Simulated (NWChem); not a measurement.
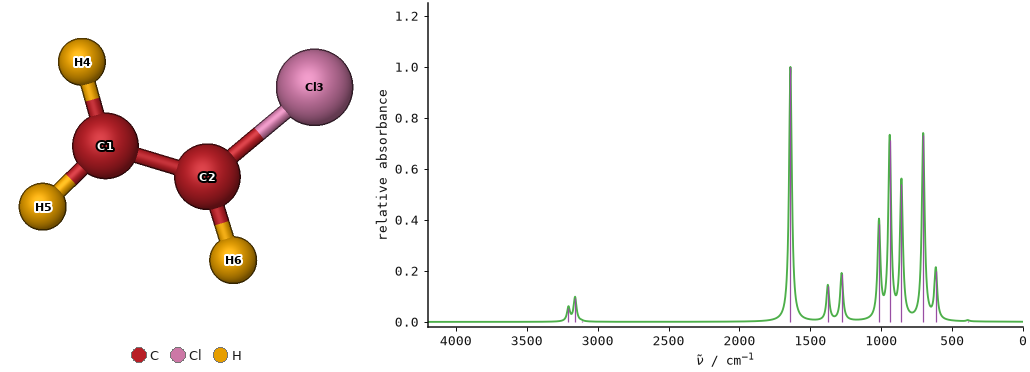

Infrared spectrum of C₂H₃Cl, SMILES C=CCl. Unscaled harmonic wavenumbers and double-harmonic intensities, PBE/6-31G(d), NWChem, at a geometry relaxed at this level, isolated molecule. Lorentzian lines of 24 cm⁻¹ full width. Close modes add up in the curve.

Q: Which lines are the most intense?

A: 1640.4 cm⁻¹ (55.6 km/mol), 704.0 cm⁻¹ (40.9 km/mol) and 940.5 cm⁻¹ (39.7 km/mol).

Q: Which is the highest mode?

A: 3205.8 cm⁻¹ (3.1 km/mol).

Q: List the modes.

A:
| cm⁻¹ | km/mol |
| --- | --- |
| 389.5 | 0.3 |
| 615.5 | 11.1 |
| 704.0 | 40.9 |
| 857.7 | 30.0 |
| 940.5 | 39.7 |
| 1016.1 | 21.3 |
| 1279.6 | 10.4 |
| 1376.7 | 7.8 |
| 1640.4 | 55.6 |
| 3112.9 | 0.1 |
| 3159.3 | 5.3 |
| 3205.8 | 3.1 |

Caveats: double-zeta basis.

Timing: the NWChem run behind this (6 atoms in its input) took 70 s of wall time on one thread of Intel Xeon Platinum 8488C (Sapphire Rapids). Launch command: `nwchem test.nw > test.out`. The host was shared with other jobs.
